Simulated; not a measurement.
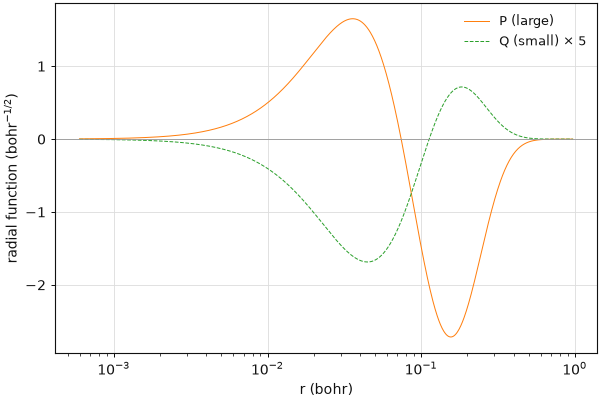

Po⁶¹⁺ (Z = 84, 23 electrons); electrons: [Ar] 3d5 (3d3/2: 4, 3d5/2: 1). All numbers are computed, not measured: Dirac Kohn-Sham, LB94 model potential, spin-unpolarised, spherical densities, finite nucleus (the in-house radial solver).

The plot shows the large and small radial components of one occupied spinor.

Which spinor (n, l, j) is it?

Answer. It is 3p3/2. The spinor has κ = −2: the large component has l = 1 and 1 radial node (r = 0.0741 bohr), the small one has l = 2. The small component carries 0.80 % of the norm; ⟨r⟩ = 0.166 bohr and the eigenvalue is −7050 eV. The nodes of P give n − l − 1 and its extent picks the shell; Q has as many nodes as P for κ < 0 and one more for κ > 0.

Time and hardware: the run behind this needed 0.06 s of wall time on one thread (processor not recorded).
